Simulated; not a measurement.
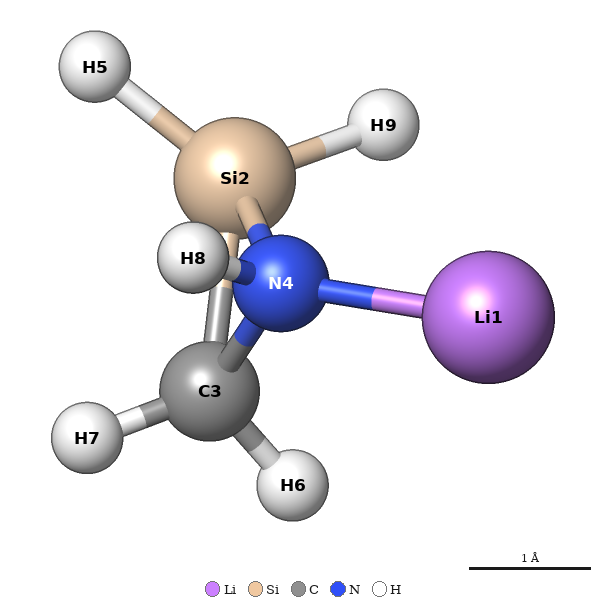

The atoms are numbered. State: charge +1, singlet. The computed structure is the end point of a PBE-D4/def2-SVP optimisation. No frequency run is at hand to confirm it as a minimum.

List the bonds and their lengths.

| bond | length (Å) |
| --- | --- |
| Li1–N4 | 1.915 |
| Si2–C3 | 1.846 |
| Si2–N4 | 1.854 |
| Si2–H5 | 1.487 |
| Si2–H9 | 1.490 |
| C3–N4 | 1.527 |
| C3–H6 | 1.104 |
| C3–H7 | 1.104 |
| N4–H8 | 1.033 |

Cost: the calculation behind this (9 atoms in its input) took 61 s of wall time on 2 threads of Arm Neoverse V2. The host was shared with other jobs. The program was a development build.
